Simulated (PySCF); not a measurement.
**Run report: C$_{4}$H$_{6}$S, excited-state calculation**

System: C$_{4}$H$_{6}$S (2,3-dihydrothiophene).
Method: TDA CAM-B3LYP/def2-SVPD, vertical, gas phase, core orbitals frozen in the response (PySCF 2.14.0).

The geometry comes from this level: GFN2-xTB, MD frame at 8850 fs, 600 K.

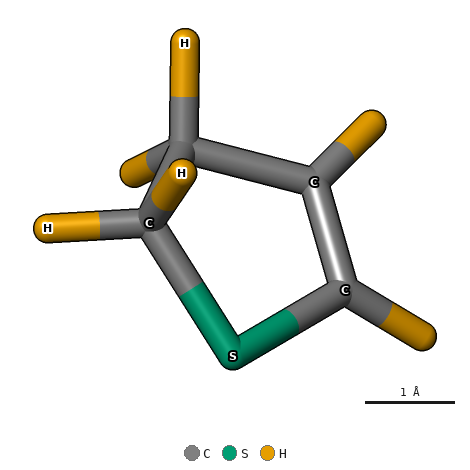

*The structure (stick view, seen at a tilt).*

### The input
```
{"job": {"kind": "uv", "xc": "CAM-B3LYP", "basis": "def2-SVPD", "nstates": 4, "ntriplets": 0, "tda": true}, "charge": 0, "multiplicity": 1}
C      6.373434    -2.416111    -3.553895
C      5.104968    -2.843761    -3.561818
S      4.373075    -2.764938    -1.973452
C      5.926335    -2.357196    -1.214197
C      6.828154    -1.739103    -2.253202
H      7.022546    -2.459722    -4.397426
H      4.558959    -3.004547    -4.497839
H      6.381740    -3.400679    -0.933939
H      5.925472    -1.755120    -0.236140
H      6.663089    -0.666223    -2.356877
H      8.008225    -1.954744    -2.206523
```

The first line tells a small driver script what to run in PySCF; the rest is the geometry in Å.

Command:
```bash
OMP_NUM_THREADS=1 python <driver script> task.json out
```

### What the program printed
```
coarse grid: 9688 points
cycle   1  E = -553.7808466409  dE =  6.886e-01  |g| = 2.255e-01  |ddm| = 4.733e+00
cycle   2  E = -553.7939541316  dE = -1.311e-02  |g| = 1.492e-01  |ddm| = 7.152e-01
cycle   3  E = -553.7990362427  dE = -5.082e-03  |g| = 4.900e-02  |ddm| = 2.711e-01
cycle   4  E = -553.7996000578  dE = -5.638e-04  |g| = 1.956e-02  |ddm| = 1.118e-01
cycle   5  E = -553.7997046585  dE = -1.046e-04  |g| = 4.853e-03  |ddm| = 4.389e-02
cycle   6  E = -553.7997112434  dE = -6.585e-06  |g| = 1.279e-03  |ddm| = 1.102e-02
final grid: 88816 points
cycle   7  E = -553.8691020575  dE = -2.033e-05  |g| = 2.337e-03  |ddm| = 5.285e-02
cycle   8  E = -553.8691021044  dE = -4.696e-08  |g| = 2.376e-03  |ddm| = 9.233e-03
cycle   9  E = -553.8691036249  dE = -1.520e-06  |g| = 1.658e-04  |ddm| = 4.333e-03
cycle  10  E = -553.8691036322  dE = -7.336e-09  |g| = 1.295e-04  |ddm| = 6.399e-04
cycle  11  E = -553.8691036365  dE = -4.302e-09  |g| = 2.380e-05  |ddm| = 2.436e-04
cycle  12  E = -553.8691036368  dE = -2.743e-10  |g| = 8.363e-06  |ddm| = 7.013e-05
```

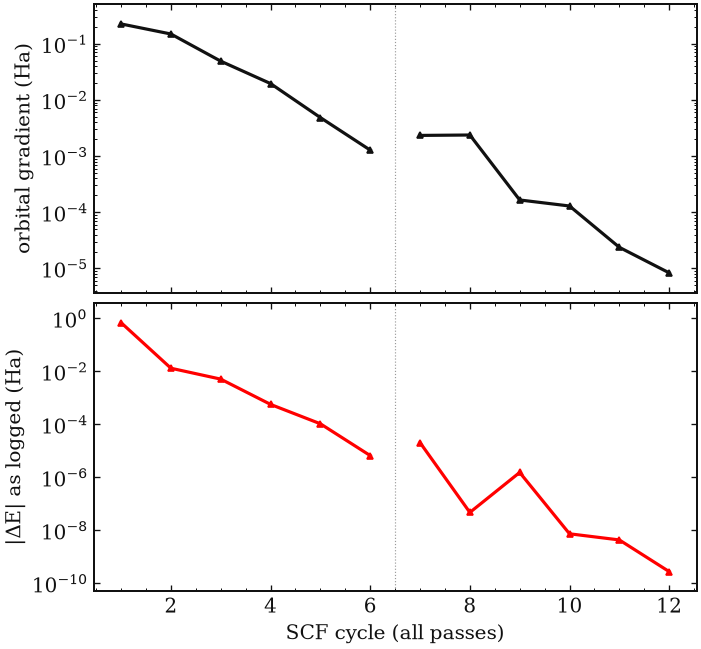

*Convergence of the self-consistent field: orbital gradient and size of the energy change against the SCF cycle. The dotted line marks the change from a coarse to the final integration grid.*

The first 6 cycles use a coarse grid, the final grid takes over at cycle 7, and the field converges after 12 cycles in all.

```
converged SCF energy = -553.8691036368

Static polarisability (au): isotropic 66.331, principal 52.148 67.936 78.907

Singlet excitations
state   eV       nm        f      main configurations
  1   5.0258    246.7   0.01345   H->L+2 0.50, H->L 0.29, H->L+8 0.10
  2   5.4038    229.4   0.09749   H->L 0.62, H->L+2 0.27
  3   5.5428    223.7   0.04429   H->L+1 0.91
  4   6.1896    200.3   0.02077   H->L+3 0.80
```

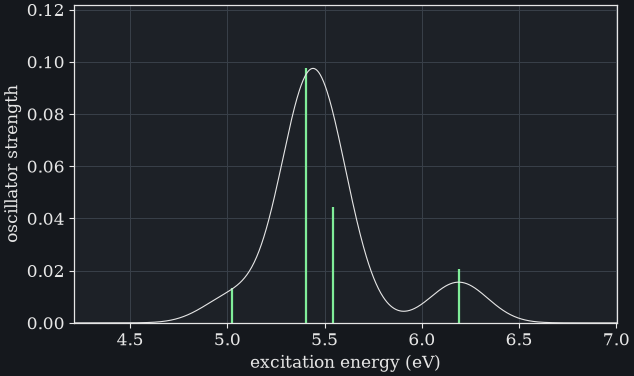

*Computed excitations as sticks (degenerate states added up, dark ones marked on the axis), with a Gaussian envelope of 0.35 eV full width at half maximum, scaled to the tallest.*

Of the 4 states the lowest lies at 5.03 eV (f = 0.013); the strongest line is at 5.40 eV, or 229 nm (f = 0.097).

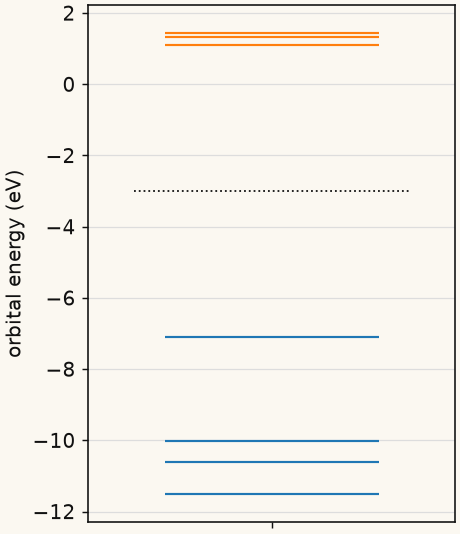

*Orbital energies near the frontier; the dotted line parts filled from empty levels, and levels within 0.02 eV of each other stand side by side.*

Highest filled −7.09 eV, lowest empty 1.10 eV, 8.19 eV apart.

### Results in brief

- outcome: converged
- total energy: −553.869104 hartree
- HOMO: −7.09 eV
- LUMO: 1.10 eV
- dipole moment: 1.61 D
- mean polarisability: 66.33 a.u.
- lowest excitation: 5.03 eV
- hardware: 1 CPU thread, shared host
- wall time: 9.4 s
- peak memory: 0.72 GiB

Hardware: one thread of Arm Neoverse V2. The machine was shared with other jobs.
